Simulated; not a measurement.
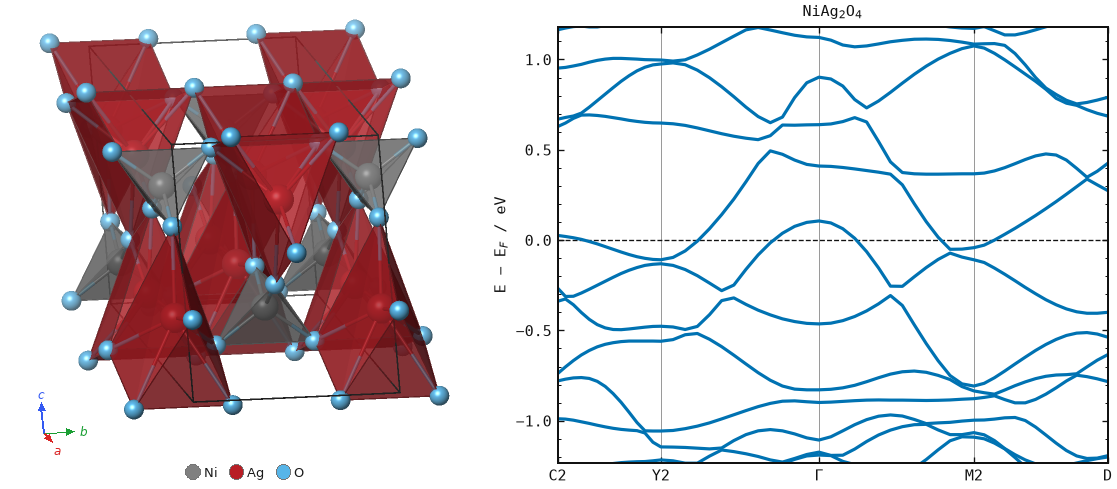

(Drawn from a calculation with the program.)

Band structure, beside the structure. Energies are counted from the Fermi level.

This input was run:

```
crystal:
  lattice:
    - [0.0, 5.36009721, 0.0]
    - [5.49510741, -2.68004911, 0.0]
    - [2.90879344, 0.0, -6.06026208]
  atoms:
    - { symbol: Ni, position: [0.174, 0.348, 0.773] }
    - { symbol: Ni, position: [0.826, 0.652, 0.227] }
    - { symbol: Ag, position: [0.515, 0.03, 0.763] }
    - { symbol: Ag, position: [0.485, 0.97, 0.237] }
    - { symbol: O, position: [0.336, 0.672, 0.623] }
    - { symbol: O, position: [0.664, 0.328, 0.377] }
    - { symbol: O, position: [0.084, 0.168, 0.649] }
    - { symbol: O, position: [0.916, 0.832, 0.351] }
    - { symbol: Ag, position: [0.848, 0.696, 0.731] }
    - { symbol: Ag, position: [0.152, 0.304, 0.269] }
    - { symbol: O, position: [0.38, 0.282, 0.926] }
    - { symbol: O, position: [0.098, 0.718, 0.074] }
    - { symbol: O, position: [0.62, 0.718, 0.074] }
    - { symbol: O, position: [0.902, 0.282, 0.926] }
  symmetry: { tolerance: 0.0003 }
kpoints:
  mp_grid: { grid: [6, 5, 4], shift: [0, 0, 0] }
  band_path:
    path:
      - [0.35366713, -0.67683356, 0.0]
      - [0.0, -0.5, 0.0]
      - [0.0, 0.0, 0.0]
      - [0.0, -0.5, -0.5]
      - [0.45719069, -0.72859535, -0.5]
    npoints: 13
magnetization:
  spin_polarized: false
scf:
  occupations: { method: gaussian, width: 0.0475 }
  lower_state_search: "off"
  max_iter: 200
hamiltonian:
  pseudopotentials: { kind: paw }
  xc: r2scan
basis:
  ecutwfc: 500
  fft_grid_basis: typed
output:
  forces: true
  stress: true
  eigenvalues: true
  bader: true
  populations: true
  elf: true
  write_potential: true
  volumetric_format: npy
  dos:
    e_range: [-12, 8]
    de: 0.05
    projected: { site_lists: { Ag: [Ag], Ni: [Ni], O: [O] } }
checkpoint:
  read: saved_state
```

> Does this material conduct, going by its bands?

A metal: 2 bands cross the Fermi level along this path.

> By band count a gap could open at this filling. What closes it?

The last band that the electron count would fill rises to 0.11 eV above the Fermi level at Γ, leaving holes there, and the next band dips to 0.11 eV below it at Y2, holding electrons: an overlap of 0.21 eV, small enough to call it a semimetal.

The run has no spin polarisation, so a magnetic state may lie lower. The structure was built from a prototype or by substitution, so it need not be a known phase. The atoms aren't at rest in this cell (largest force 6.4 eV/Å), so the relaxed material can differ. The cell is at 14 GPa in this functional.

Timing: the run behind this (14 atoms in its input) needed 6.8 min (wall time) on one thread (processor not recorded). The program was a development build.
